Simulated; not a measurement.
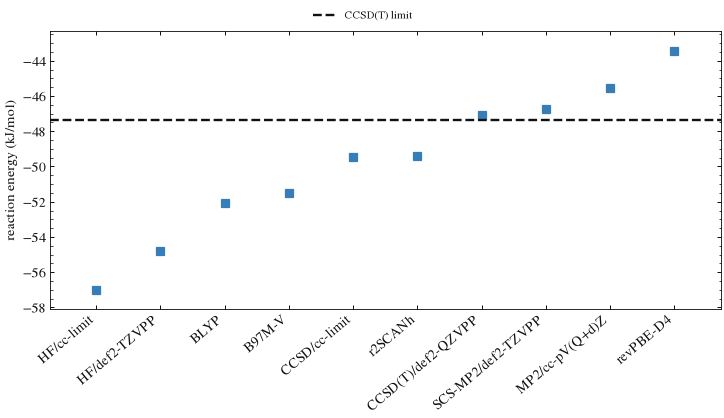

Electronic reaction energy of SiNH₅O₂ (N[SiH](O)O) + HF (F) → SiNH₄OF (N[SiH](O)F) + H₂O (O) (SMILES in brackets) at several levels (functionals in def2-TZVPP unless a basis is named), isolated molecules at PBE0-D4 triple-zeta geometries, minima by their frequencies, no zero-point or thermal terms. The line is frozen-core CCSD(T) at the basis limit (scheme: direct). No dispersion term is added to BLYP and r2SCANh. The distance of CCSD(T)/def2-QZVPP, SCS-MP2/def2-TZVPP and MP2/cc-pV(Q+d)Z to the limit includes basis error.

Q: What do zero-point energy and temperature add?

A: Zero-point change 1.1 kJ/mol; at 298.15 K and 1 bar the CCSD(T) limit plus thermal terms gives an enthalpy of reaction of −46.0 and a free energy of −49.0 kJ/mol (harmonic PBE0-D4 modes, ideal gas).

Q: Give the values.

A:
```csv
level,kJ/mol,less CCSD(T) limit
HF/cc-limit,−57.0,−9.6
HF/def2-TZVPP,−54.8,−7.5
BLYP,−52.1,−4.7
B97M-V,−51.5,−4.2
CCSD/cc-limit,−49.4,−2.1
r2SCANh,−49.4,−2.1
CCSD(T)/def2-QZVPP,−47.1,0.3
SCS-MP2/def2-TZVPP,−46.7,0.6
MP2/cc-pV(Q+d)Z,−45.5,1.8
revPBE-D4,−43.4,3.9
CCSD(T) limit,−47.4,0.0
```
